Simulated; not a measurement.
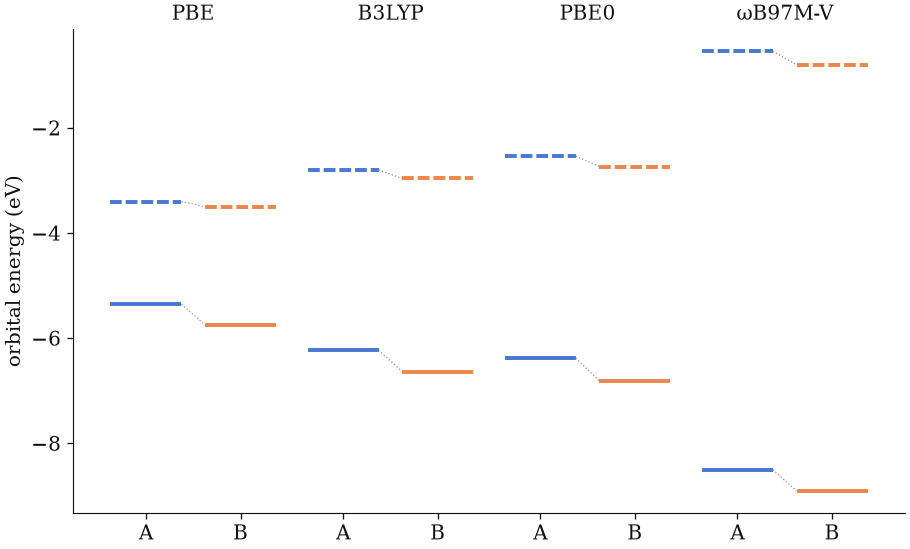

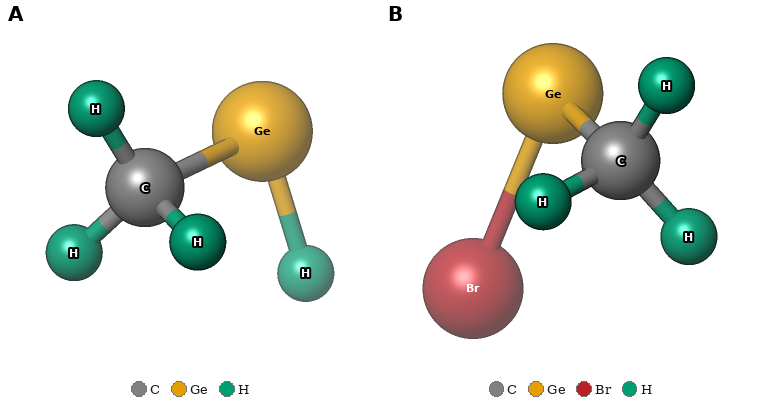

One change: A, CH₄Ge (SMILES [CH3][GeH]), becomes B, CH₃BrGe (SMILES [CH3][Ge][Br]). H on Ge is replaced by Br. HOMO (solid) and LUMO (dashed) computed in def2-TZVPP at PBE0-D4/def2-TZVP geometries, both minima by their frequencies, gas phase.

Q: What does the change do to HOMO and LUMO?

A: PBE: the HOMO falls by 0.40 eV, the LUMO falls by 0.10 eV, and the separation goes from 1.95 to 2.25 eV. B3LYP: the HOMO falls by 0.41 eV, the LUMO falls by 0.16 eV, and the separation goes from 3.43 to 3.67 eV. PBE0: the HOMO falls by 0.44 eV, the LUMO falls by 0.20 eV, and the separation goes from 3.84 to 4.08 eV. ωB97M-V: the HOMO falls by 0.40 eV, the LUMO falls by 0.26 eV, and the separation goes from 7.96 to 8.11 eV.

Q: Do the functionals agree on the effect?

A: They agree on the direction for both levels; the HOMO shift lies between −0.44 and −0.40 eV and the LUMO shift between −0.26 and −0.10 eV, while the separations themselves differ by up to 6.0 eV between functionals.
